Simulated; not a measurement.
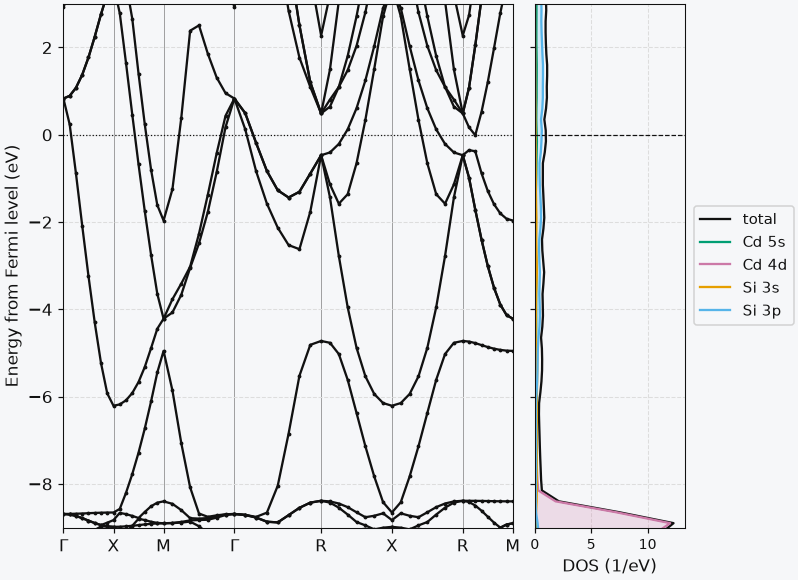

Describe the figure.

Band structure and density of states of CdSi, space group Pm-3m, 2 atoms in the cell. Method: DFT with PBE, PAW plane waves, no spin polarisation, 10×10×10 k mesh, 420 eV cutoff. Energies are counted from the Fermi level. The path runs straight from each named point to the next. The partial curves are projected on Löwdin-orthogonalised atomic shells.

A metal: bands cross the Fermi level along this path. The density of states at the Fermi level is about 0.97 per eV and cell (mean within 0.25 eV), or 0.49 per atom. By projected weight, the states within 0.3 eV of the Fermi level are Si 3p (70 %) and Cd 5s (20 %).

The structure was built from a prototype or by substitution, so it need not be a known phase. The cell is at 6 GPa in this functional.

Cost: the run behind this (2 atoms in its input) took 10 s on one thread (processor not recorded). The program was a development build.
